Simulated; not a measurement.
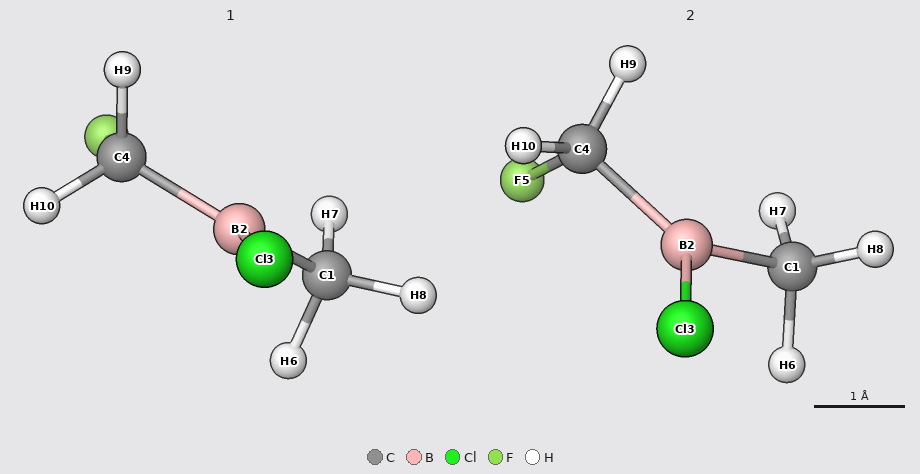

Two geometries of C2H5BClF (coarse preliminary run), drawn at one scale. One is the start of a relaxation, the other its converged end. A ball-and-stick model, seen from a free direction.

These are results of an electronic-structure code, RKS PBE-D4/def2-SVP, not measurements. (force threshold 0.03 eV/Å; at most 200 steps)

Q: Which one is relaxed?

A: Structure 1 is the relaxed one. The start comes from a force field. Cl3 moves most after the best rigid fit: 0.92 Å. Largest moves by element: Cl 0.92 Å, H 0.86 Å, F 0.72 Å, B 0.23 Å, C 0.12 Å. Near-neighbour distances that change, for instance: C4–H10 1.034 → 1.118 Å, C1–H8 1.046 → 1.106 Å, C1–H6 1.161 → 1.116 Å, B2–Cl3 1.815 → 1.777 Å. Among the angles between lasting bonds that change: H9–C4–H10 114.4° → 105.1°, B2–C4–F5 107.4° → 113.0°, B2–C4–H9 105.5° → 109.7°. Among other motions, groups turn about B2–C4 by about 65°, C1–B2 by about 35°. The energy falls by 11.4 kcal/mol in 21 accepted moves (22 points after the start). The largest force component goes from 3.4 to 0.012 eV/Å. The line search rejected the trial step at point 17 of the run, counted from 0. The forces were under the threshold at step 8 (counted from 0), but the run went on from there.

A run of the calculation behind this (10 atoms in its input) took 21 s of wall time on 4 threads of Intel Xeon Platinum 8488C. The host was shared with other jobs. The program was a development build.
